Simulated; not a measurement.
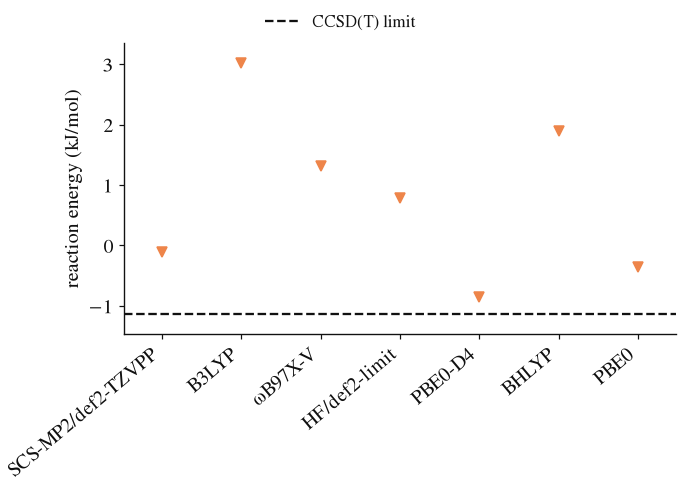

Electronic reaction energy of CH₄AlClO (C[O][AlH][Cl]) + HBr (Br) → CH₄AlBrO (C[O][AlH][Br]) + HCl (Cl) (SMILES in brackets) at several levels (functionals in def2-TZVPP unless a basis is named), isolated molecules at PBE0-D4 triple-zeta geometries, minima by their frequencies, no zero-point or thermal terms. The line is frozen-core CCSD(T) at the basis limit (MP2 extrapolated from triple and quadruple zeta, plus CCSD(T) less MP2 in a smaller set). No dispersion term is added to B3LYP, BHLYP and PBE0. The distance of SCS-MP2/def2-TZVPP to the limit includes basis error.

Which level comes closest to the line (CCSD(T) limit), and which misses most?

Closest PBE0-D4 (−0.8 kJ/mol), against −1.1 kJ/mol; farthest B3LYP (3.0 kJ/mol).

Give the values.

| level | kJ/mol | less CCSD(T) limit |
| --- | --- | --- |
| SCS-MP2/def2-TZVPP | −0.1 | 1.0 |
| B3LYP | 3.0 | 4.2 |
| ωB97X-V | 1.3 | 2.4 |
| HF/def2-limit | 0.8 | 1.9 |
| PBE0-D4 | −0.8 | 0.3 |
| BHLYP | 1.9 | 3.0 |
| PBE0 | −0.4 | 0.8 |
| CCSD(T) limit | −1.1 | 0.0 |

Note: no scalar relativity up to krypton; outer-core shells are correlated without core-valence functions, which makes the correlated values less sure; one conformer of each flexible molecule.
